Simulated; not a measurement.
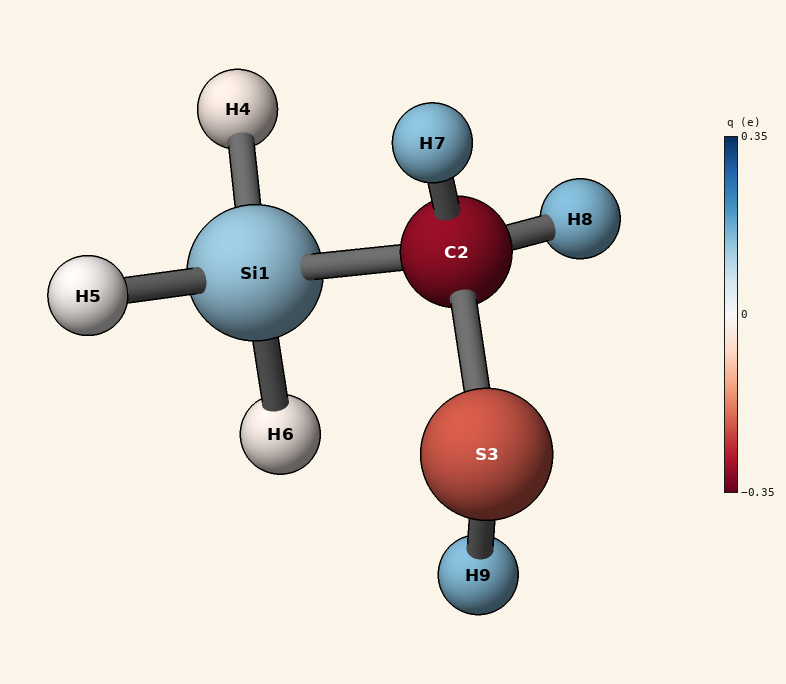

Atoms are coloured by their Mulliken charges. The geometry was computed by an optimisation with PBE0-D4/def2-TZVP. No frequency run is at hand to confirm it as a minimum. Method: RKS PBE0-D4/def2-TZVP.

List the Mulliken charges.

```json
{"atom": "Si1", "value (e)": "0.13"}
{"atom": "C2", "value (e)": "−0.30"}
{"atom": "S3", "value (e)": "−0.21"}
{"atom": "H4", "value (e)": "−0.03"}
{"atom": "H5", "value (e)": "−0.01"}
{"atom": "H6", "value (e)": "−0.02"}
{"atom": "H7", "value (e)": "0.15"}
{"atom": "H8", "value (e)": "0.15"}
{"atom": "H9", "value (e)": "0.15"}
```

Mulliken values depend strongly on the basis set and can even reverse the polarity of a bond.

Time and hardware: the PBE0-D4/def2-TZVP run behind this (9 atoms in its input) needed 21 s (wall time) on 2 threads of Arm Neoverse V1. The host was shared with other jobs. The program was a development build.
